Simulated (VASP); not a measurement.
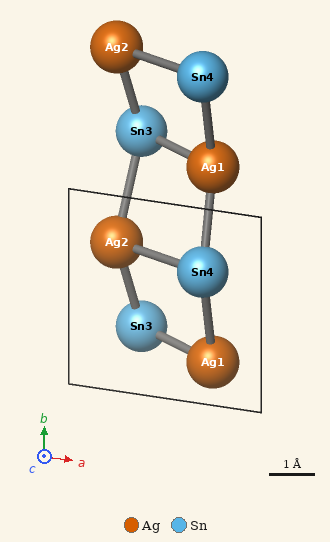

**Figure 1.** The input geometry (ball-and-stick view of the cell of the calculation, repeated 1 × 2 × 1, along the c axis; atoms are numbered from 1 in the order of the input). Near neighbours in the crystal (not all of them lie inside the picture): Ag has 4 Sn at 2.36 to 2.75 Å; Sn has 4 Ag at 2.36 to 2.75 Å.

# AgSn: molecular dynamics (part 1 of 4)

The run: molecular dynamics of AgSn (defect cell, 4 atoms in the cell). Method and program: Kohn-Sham DFT of a periodic cell, LDA, VASP PAW LDA potentials, recommended, no spin polarisation (VASP 6.6.1).

INCAR:
```
SYSTEM = AgSn
PREC = Accurate
ENCUT = 520
EDIFF = 1E-5
ISMEAR = -1
SIGMA = 0.1
LREAL = .FALSE.
LASPH = .TRUE.
NELM = 100
ALGO = Normal
ISIF = 2
LWAVE = .FALSE.
LCHARG = .TRUE.
NBANDS = 33
IBRION = 0
NSW = 30
POTIM = 0.5
TEBEG = 300.0
TEEND = 300.0
ISYM = 0
NELMIN = 4
RANDOM_SEED = 32443 0 0
MDALGO = 3
LANGEVIN_GAMMA = 10 10
```

KPOINTS:
```
regular mesh
0
G
  3 3 3
  0 0 0
```

POSCAR:
```
AgSn
1.0
    0.0010130000      4.7049860000      0.0033110000
    4.7159200000      0.0010130000     -0.0023060000
    2.3612320000      2.3490290000     -5.6520240000
Ag Sn
2 2
Direct
    0.7484470000      0.2218200000      0.4993670000
    0.2493670000      0.7627820000      0.4733420000
    0.3781870000      0.3510360000      0.3277040000
    0.6955500000      0.6757390000      0.6409800000
```

Run as:
```bash
cat potpaw_LDA.64/Ag/POTCAR potpaw_LDA.64/Sn_d/POTCAR > POTCAR
mpirun -np 1 vasp_std > vasp.out
```

OSZICAR:
```
N       E                     dE             d eps       ncg     rms          rms(c)
DAV:   1     0.482114551960E+03    0.48211E+03   -0.24597E+04   981   0.195E+03
DAV:   2     0.432200244111E+02   -0.43889E+03   -0.42133E+03   932   0.540E+02
DAV:   3    -0.121886301452E+02   -0.55409E+02   -0.54832E+02  1081   0.162E+02
DAV:   4    -0.143529823340E+02   -0.21644E+01   -0.21627E+01  1003   0.349E+01
DAV:   5    -0.144181543998E+02   -0.65172E-01   -0.65168E-01  1325   0.613E+00    0.107E+01
DAV:   6    -0.133235874949E+02    0.10946E+01   -0.44564E+00  1020   0.168E+01    0.688E+00
DAV:   7    -0.132406883920E+02    0.82899E-01   -0.30181E-01   962   0.443E+00    0.359E+00
DAV:   8    -0.132026253919E+02    0.38063E-01   -0.55257E-02  1087   0.199E+00    0.304E-01
DAV:   9    -0.132017658531E+02    0.85954E-03   -0.10984E-02  1048   0.109E+00    0.153E-01
DAV:  10    -0.132017862980E+02   -0.20445E-04   -0.16542E-03  1184   0.315E-01    0.576E-02
DAV:  11    -0.132017959880E+02   -0.96899E-05   -0.12042E-04   996   0.116E-01    0.326E-02
DAV:  12    -0.132018148305E+02   -0.18843E-04   -0.28136E-05   832   0.423E-02    0.798E-03
DAV:  13    -0.132018155955E+02   -0.76491E-06   -0.31385E-06   657   0.161E-02
      1 T=   293. E= -.13050160E+02 F= -.13201816E+02 E0= -.13188744E+02  EK= 0.15166E+00 SP= 0.00E+00 SK= 0.00E+00
       N       E                     dE             d eps       ncg     rms          rms(c)
DAV:   1    -0.132063384747E+02   -0.45236E-02   -0.34537E-02  1037   0.927E-01    0.264E-02
DAV:   2    -0.132064040049E+02   -0.65530E-04   -0.67921E-04  1209   0.187E-01    0.108E-02
DAV:   3    -0.132064035530E+02    0.45190E-06   -0.64361E-06   470   0.317E-02    0.741E-03
DAV:   4    -0.132064032416E+02    0.31141E-06   -0.34635E-06   468   0.193E-02
      2 T=   308. E= -.13046994E+02 F= -.13206403E+02 E0= -.13193307E+02  EK= 0.15941E+00 SP= 0.00E+00 SK= 0.00E+00
       N       E                     dE             d eps       ncg     rms          rms(c)
DAV:   1    -0.132116423054E+02   -0.52388E-02   -0.55156E-04  1397   0.263E-01    0.530E-03
DAV:   2    -0.132116477930E+02   -0.54876E-05   -0.56056E-05   952   0.473E-02    0.467E-03
DAV:   3    -0.132116479025E+02   -0.10954E-06   -0.11728E-06   470   0.891E-03    0.394E-03
DAV:   4    -0.132116479414E+02   -0.38851E-07   -0.36649E-07   466   0.533E-03
      3 T=   342. E= -.13034566E+02 F= -.13211648E+02 E0= -.13198525E+02  EK= 0.17708E+00 SP= 0.00E+00 SK= 0.00E+00
       N       E                     dE             d eps       ncg     rms          rms(c)
DAV:   1    -0.132180909043E+02   -0.64430E-02   -0.53383E-04  1131   0.286E-01    0.889E-03
DAV:   2    -0.132180977311E+02   -0.68267E-05   -0.69970E-05  1021   0.546E-02    0.215E-03
DAV:   3    -0.132180977893E+02   -0.58222E-07   -0.10402E-06   467   0.147E-02    0.144E-03
DAV:   4    -0.132180978144E+02   -0.25119E-07   -0.35694E-07   468   0.621E-03
      4 T=   366. E= -.13028669E+02 F= -.13218098E+02 E0= -.13204941E+02  EK= 0.18943E+00 SP= 0.00E+00 SK= 0.00E+00
       N       E                     dE             d eps       ncg     rms          rms(c)
DAV:   1    -0.132252954697E+02   -0.71977E-02   -0.31230E-04  1113   0.274E-01    0.414E-03
DAV:   2    -0.132252990496E+02   -0.35799E-05   -0.36614E-05   912   0.400E-02    0.161E-03
DAV:   3    -0.132252991132E+02   -0.63576E-07   -0.81498E-07   469   0.793E-03    0.108E-03
DAV:   4    -0.132252991243E+02   -0.11155E-07   -0.21640E-07   468   0.468E-03
      5 T=   366. E= -.13036122E+02 F= -.13225299E+02 E0= -.13212109E+02  EK= 0.18918E+00 SP= 0.00E+00 SK= 0.00E+00
       N       E                     dE             d eps       ncg     rms          rms(c)
DAV:   1    -0.132336104777E+02   -0.83114E-02   -0.66472E-04  1236   0.296E-01    0.885E-03
DAV:   2    -0.132336173655E+02   -0.68878E-05   -0.70134E-05   935   0.538E-02    0.246E-03
DAV:   3    -0.132336175063E+02   -0.14077E-06   -0.16931E-06   465   0.115E-02    0.195E-03
DAV:   4    -0.132336175403E+02   -0.34040E-07   -0.49525E-07   465   0.714E-03
      6 T=   365. E= -.13045054E+02 F= -.13233618E+02 E0= -.13220392E+02  EK= 0.18856E+00 SP= 0.00E+00 SK= 0.00E+00
       N       E                     dE             d eps       ncg     rms          rms(c)
DAV:   1    -0.132427372317E+02   -0.91197E-02   -0.19510E-04  1041   0.280E-01    0.309E-03
DAV:   2    -0.132427402952E+02   -0.30635E-05   -0.31357E-05   820   0.369E-02    0.215E-03
DAV:   3    -0.132427404395E+02   -0.14429E-06   -0.15707E-06   465   0.106E-02    0.190E-03
DAV:   4    -0.132427404814E+02   -0.41902E-07   -0.44494E-07   465   0.631E-03
      7 T=   387. E= -.13042581E+02 F= -.13242740E+02 E0= -.13229476E+02  EK= 0.20016E+00 SP= 0.00E+00 SK= 0.00E+00
       N       E                     dE             d eps       ncg     rms          rms(c)
DAV:   1    -0.132525405667E+02   -0.98001E-02   -0.49101E-04  1081   0.309E-01    0.376E-03
DAV:   2    -0.132525466276E+02   -0.60610E-05   -0.62080E-05   930   0.517E-02    0.309E-03
DAV:   3    -0.132525467404E+02   -0.11281E-06   -0.14860E-06   467   0.104E-02    0.257E-03
DAV:   4    -0.132525467589E+02   -0.18434E-07   -0.41985E-07   465   0.586E-03
      8 T=   425. E= -.13032856E+02 F= -.13252547E+02 E0= -.13239239E+02  EK= 0.21969E+00 SP= 0.00E+00 SK= 0.00E+00
       N       E                     dE             d eps       ncg     rms          rms(c)
DAV:   1    -0.132640583755E+02   -0.11512E-01   -0.50440E-04  1065   0.321E-01    0.558E-03
DAV:   2    -0.132640641541E+02   -0.57785E-05   -0.59152E-05   928   0.517E-02    0.192E-03
DAV:   3    -0.132640642556E+02   -0.10154E-06   -0.12863E-06   465   0.100E-02    0.130E-03
DAV:   4    -0.132640642766E+02   -0.21000E-07   -0.34077E-07   465   0.659E-03
      9 T=   437. E= -.13038004E+02 F= -.13264064E+02 E0= -.13250710E+02  EK= 0.22606E+00 SP= 0.00E+00 SK= 0.00E+00
       N       E                     dE             d eps       ncg     rms          rms(c)
DAV:   1    -0.132759837472E+02   -0.11919E-01   -0.32039E-04  1118   0.308E-01    0.612E-03
DAV:   2    -0.132759884422E+02   -0.46951E-05   -0.48166E-05   892   0.437E-02    0.193E-03
DAV:   3    -0.132759885171E+02   -0.74830E-07   -0.10438E-06   465   0.929E-03    0.136E-03
DAV:   4    -0.132759885375E+02   -0.20395E-07   -0.31401E-07   465   0.541E-03
     10 T=   449. E= -.13044065E+02 F= -.13275989E+02 E0= -.13262586E+02  EK= 0.23192E+00 SP= 0.00E+00 SK= 0.00E+00
       N       E                     dE             d eps       ncg     rms          rms(c)
DAV:   1    -0.132888626851E+02   -0.12874E-01   -0.49578E-04  1110   0.330E-01    0.483E-03
DAV:   2    -0.132888690972E+02   -0.64120E-05   -0.65837E-05   926   0.521E-02    0.245E-03
DAV:   3    -0.132888691812E+02   -0.84048E-07   -0.12305E-06   465   0.101E-02    0.187E-03
DAV:   4    -0.132888691912E+02   -0.99581E-08   -0.35818E-07   465   0.657E-03
     11 T=   493. E= -.13033965E+02 F= -.13288869E+02 E0= -.13275415E+02  EK= 0.25490E+00 SP= 0.00E+00 SK= 0.00E+00
       N       E                     dE             d eps       ncg     rms          rms(c)
DAV:   1    -0.133028537798E+02   -0.13985E-01   -0.49118E-04  1105   0.344E-01    0.660E-03
DAV:   2    -0.133028609661E+02   -0.71863E-05   -0.73315E-05   925   0.554E-02    0.255E-03
DAV:   3    -0.133028611037E+02   -0.13759E-06   -0.16380E-06   465   0.108E-02    0.195E-03
DAV:   4    -0.133028611348E+02   -0.31092E-07   -0.46443E-07   465   0.630E-03
     12 T=   524. E= -.13032067E+02 F= -.13302861E+02 E0= -.13289349E+02  EK= 0.27079E+00 SP= 0.00E+00 SK= 0.00E+00
       N       E                     dE             d eps       ncg     rms          rms(c)
DAV:   1    -0.133175786145E+02   -0.14718E-01   -0.39298E-04  1134   0.344E-01    0.448E-03
DAV:   2    -0.133175849597E+02   -0.63451E-05   -0.65017E-05   925   0.526E-02    0.274E-03
DAV:   3    -0.133175850562E+02   -0.96516E-07   -0.12788E-06   462   0.103E-02    0.220E-03
DAV:   4    -0.133175850752E+02   -0.19050E-07   -0.37473E-07   462   0.599E-03
     13 T=   554. E= -.13031337E+02 F= -.13317585E+02 E0= -.13304015E+02  EK= 0.28625E+00 SP= 0.00E+00 SK= 0.00E+00
       N       E                     dE             d eps       ncg     rms          rms(c)
DAV:   1    -0.133336668319E+02   -0.16082E-01   -0.89558E-04  1310   0.376E-01    0.811E-03
DAV:   2    -0.133336764406E+02   -0.96087E-05   -0.97871E-05   927   0.643E-02    0.343E-03
DAV:   3    -0.133336765953E+02   -0.15471E-06   -0.19265E-06   462   0.118E-02    0.269E-03
DAV:   4    -0.133336766251E+02   -0.29800E-07   -0.56446E-07   462   0.750E-03
     14 T=   587. E= -.13030159E+02 F= -.13333677E+02 E0= -.13320043E+02  EK= 0.30352E+00 SP= 0.00E+00 SK= 0.00E+00
       N       E                     dE             d eps       ncg     rms          rms(c)
DAV:   1    -0.133505122863E+02   -0.16836E-01   -0.48528E-04  1022   0.372E-01    0.513E-03
DAV:   2    -0.133505196053E+02   -0.73190E-05   -0.75189E-05   928   0.595E-02    0.221E-03
DAV:   3    -0.133505197236E+02   -0.11825E-06   -0.15985E-06   462   0.153E-02    0.170E-03
DAV:   4    -0.133505197651E+02   -0.41483E-07   -0.55092E-07   462   0.907E-03
     15 T=   595. E= -.13042961E+02 F= -.13350520E+02 E0= -.13336815E+02  EK= 0.30756E+00 SP= 0.00E+00 SK= 0.00E+00
       N       E                     dE             d eps       ncg     rms          rms(c)
DAV:   1    -0.133668827803E+02   -0.16363E-01   -0.36462E-04  1134   0.365E-01    0.673E-03
DAV:   2    -0.133668895367E+02   -0.67564E-05   -0.68762E-05   927   0.517E-02    0.258E-03
DAV:   3    -0.133668896371E+02   -0.10044E-06   -0.12675E-06   462   0.980E-03    0.202E-03
DAV:   4    -0.133668896579E+02   -0.20748E-07   -0.38143E-07   462   0.696E-03
     16 T=   599. E= -.13057076E+02 F= -.13366890E+02 E0= -.13353112E+02  EK= 0.30981E+00 SP= 0.00E+00 SK= 0.00E+00
       N       E                     dE             d eps       ncg     rms          rms(c)
DAV:   1    -0.133835484201E+02   -0.16659E-01   -0.49725E-04  1134   0.378E-01    0.675E-03
DAV:   2    -0.133835564564E+02   -0.80363E-05   -0.82628E-05   926   0.591E-02    0.250E-03
DAV:   3    -0.133835565773E+02   -0.12084E-06   -0.16649E-06   463   0.126E-02    0.201E-03
DAV:   4    -0.133835566073E+02   -0.30003E-07   -0.48640E-07   462   0.707E-03
     17 T=   636. E= -.13054668E+02 F= -.13383557E+02 E0= -.13369703E+02  EK= 0.32889E+00 SP= 0.00E+00 SK= 0.00E+00
       N       E                     dE             d eps       ncg     rms          rms(c)
DAV:   1    -0.134013099889E+02   -0.17753E-01   -0.64499E-04  1206   0.387E-01    0.430E-03
DAV:   2    -0.134013169646E+02   -0.69757E-05   -0.71472E-05   926   0.546E-02    0.268E-03
DAV:   3    -0.134013170493E+02   -0.84749E-07   -0.11151E-06   462   0.924E-03    0.205E-03
DAV:   4    -0.134013170625E+02   -0.13220E-07   -0.34343E-07   462   0.582E-03
     18 T=   664. E= -.13057765E+02 F= -.13401317E+02 E0= -.13387384E+02  EK= 0.34355E+00 SP= 0.00E+00 SK= 0.00E+00
       N       E                     dE             d eps       ncg     rms          rms(c)
DAV:   1    -0.134192300412E+02   -0.17913E-01   -0.30787E-04  1134   0.380E-01    0.590E-03
DAV:   2    -0.134192357812E+02   -0.57400E-05   -0.59411E-05   922   0.507E-02    0.186E-03
DAV:   3    -0.134192358594E+02   -0.78227E-07   -0.11868E-06   462   0.126E-02    0.132E-03
DAV:   4    -0.134192358846E+02   -0.25186E-07   -0.39309E-07   462   0.747E-03
     19 T=   651. E= -.13082785E+02 F= -.13419236E+02 E0= -.13405220E+02  EK= 0.33645E+00 SP= 0.00E+00 SK= 0.00E+00
       N       E                     dE             d eps       ncg     rms          rms(c)
DAV:   1    -0.134367548642E+02   -0.17519E-01   -0.76853E-04  1238   0.395E-01    0.101E-02
DAV:   2    -0.134367658418E+02   -0.10978E-04   -0.11205E-04   928   0.665E-02    0.394E-03
DAV:   3    -0.134367660077E+02   -0.16590E-06   -0.21692E-06   463   0.125E-02    0.319E-03
DAV:   4    -0.134367660462E+02   -0.38471E-07   -0.67650E-07   462   0.760E-03
     20 T=   634. E= -.13109095E+02 F= -.13436766E+02 E0= -.13422663E+02  EK= 0.32767E+00 SP= 0.00E+00 SK= 0.00E+00
       N       E                     dE             d eps       ncg     rms          rms(c)
DAV:   1    -0.134538909230E+02   -0.17125E-01   -0.25075E-04  1118   0.374E-01    0.546E-03
DAV:   2    -0.134538973184E+02   -0.63954E-05   -0.65651E-05   918   0.516E-02    0.326E-03
DAV:   3    -0.134538974276E+02   -0.10925E-06   -0.14676E-06   462   0.107E-02    0.270E-03
DAV:   4    -0.134538974490E+02   -0.21339E-07   -0.41440E-07   462   0.575E-03
     21 T=   648. E= -.13118683E+02 F= -.13453897E+02 E0= -.13439706E+02  EK= 0.33521E+00 SP= 0.00E+00 SK= 0.00E+00
       N       E                     dE             d eps       ncg     rms          rms(c)
DAV:   1    -0.134713644042E+02   -0.17467E-01   -0.49589E-04  1166   0.399E-01    0.100E-02
DAV:   2    -0.134713737254E+02   -0.93212E-05   -0.94744E-05   931   0.607E-02    0.282E-03
DAV:   3    -0.134713738613E+02   -0.13596E-06   -0.16702E-06   462   0.115E-02    0.224E-03
DAV:   4    -0.134713738933E+02   -0.31981E-07   -0.48486E-07   462   0.833E-03
     22 T=   692. E= -.13113371E+02 F= -.13471374E+02 E0= -.13457087E+02  EK= 0.35800E+00 SP= 0.00E+00 SK= 0.00E+00
       N       E                     dE             d eps       ncg     rms          rms(c)
DAV:   1    -0.134893667167E+02   -0.17993E-01   -0.31947E-04  1022   0.406E-01    0.632E-03
DAV:   2    -0.134893739635E+02   -0.72467E-05   -0.74478E-05   999   0.593E-02    0.299E-03
DAV:   3    -0.134893740531E+02   -0.89610E-07   -0.12519E-06   462   0.148E-02    0.219E-03
DAV:   4    -0.134893740840E+02   -0.30885E-07   -0.39052E-07   462   0.711E-03
     23 T=   740. E= -.13106508E+02 F= -.13489374E+02 E0= -.13474983E+02  EK= 0.38287E+00 SP= 0.00E+00 SK= 0.00E+00
       N       E                     dE             d eps       ncg     rms          rms(c)
DAV:   1    -0.135077925007E+02   -0.18418E-01   -0.28680E-04  1134   0.418E-01    0.622E-03
DAV:   2    -0.135077989217E+02   -0.64210E-05   -0.65972E-05   927   0.512E-02    0.228E-03
DAV:   3    -0.135077989876E+02   -0.65856E-07   -0.11164E-06   462   0.997E-03    0.170E-03
DAV:   4    -0.135077990011E+02   -0.13517E-07   -0.36405E-07   462   0.736E-03
     24 T=   778. E= -.13105349E+02 F= -.13507799E+02 E0= -.13493292E+02  EK= 0.40245E+00 SP= 0.00E+00 SK= 0.00E+00
       N       E                     dE             d eps       ncg     rms          rms(c)
DAV:   1    -0.135264559135E+02   -0.18657E-01   -0.41273E-04   926   0.433E-01    0.814E-03
DAV:   2    -0.135264665798E+02   -0.10666E-04   -0.10920E-04   924   0.646E-02    0.325E-03
DAV:   3    -0.135264667447E+02   -0.16494E-06   -0.25168E-06   462   0.150E-02    0.236E-03
DAV:   4    -0.135264667859E+02   -0.41161E-07   -0.67667E-07   462   0.896E-03
     25 T=   802. E= -.13111586E+02 F= -.13526467E+02 E0= -.13511839E+02  EK= 0.41488E+00 SP= 0.00E+00 SK= 0.00E+00
       N       E                     dE             d eps       ncg     rms          rms(c)
DAV:   1    -0.135449145335E+02   -0.18448E-01   -0.16568E-04   654   0.424E-01    0.519E-03
```

Run time: the LDA dynamics run behind this (4 atoms in its input) took 4.9 min on one MPI rank of Intel Xeon Platinum 8488C (Sapphire Rapids). The host was shared with other jobs, which can slow a run.
